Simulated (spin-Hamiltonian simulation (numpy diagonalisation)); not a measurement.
# Muonium with a hyperfine coupling of 3.32 MHz

Computed from the exact levels of a muon and an electron spin that couple to one another. The muon's hyperfine coupling is 3.32 MHz, the same in all directions. In the right-hand plot larger points have a larger amplitude, and those under 0.02 are left out.

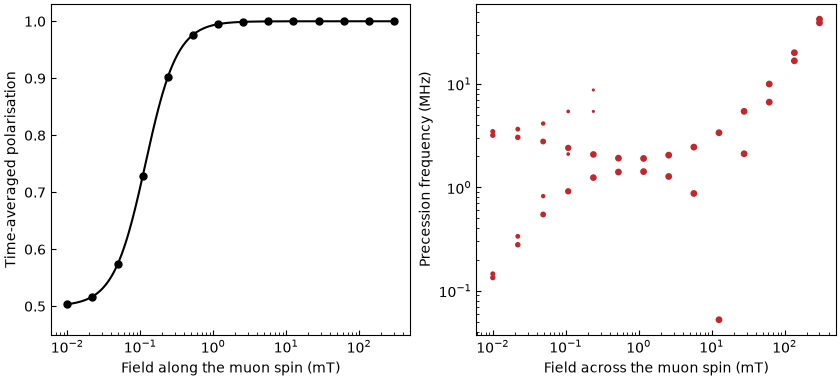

At low field half of the polarisation is lost to oscillations between muon and electron. A field along the spin restores it: P = 1/2 + x²/(2(1 + x²)) with x = B/B₀ (the line). B₀ is the hyperfine coupling over the summed gyromagnetic ratios, 0.118 mT here, and there P is 0.75. At 300 mT across the spin two frequencies remain, 39.002 and 42.322 MHz; their difference is the hyperfine coupling.
